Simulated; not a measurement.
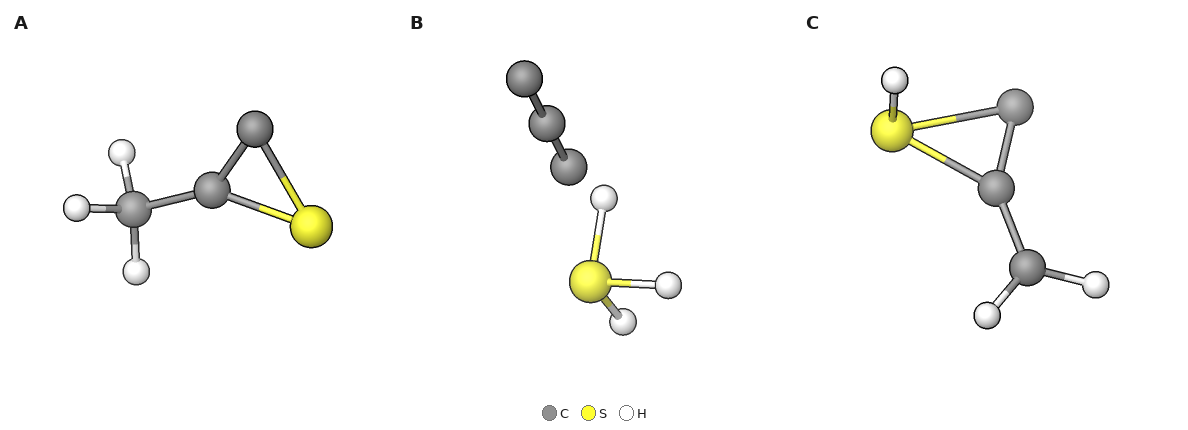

3 stationary structures of one formula. State: charge +1, singlet. Geometries: PBE0-D4/def2-TZVP. Electronic energies: RHF-CCSD(T) (frozen core)/def2-TZVPP, without zero-point energy. No frequency run is at hand to confirm each as a minimum. Each is one conformer, not always the lowest.

Question: Rank them by energy, lowest first.

Answer: A is lowest (Cs); C lies 0.887 eV above it (C1), B lies 3.492 eV above it.

Time and hardware: 3 timed runs behind this (CCSD(T)/def2-TZVPP; inputs of 7 atoms) took 30 to 34 s of wall time each, on 2 threads of Arm Neoverse V1. The hosts were shared, so the times are rough. The program was a development build.
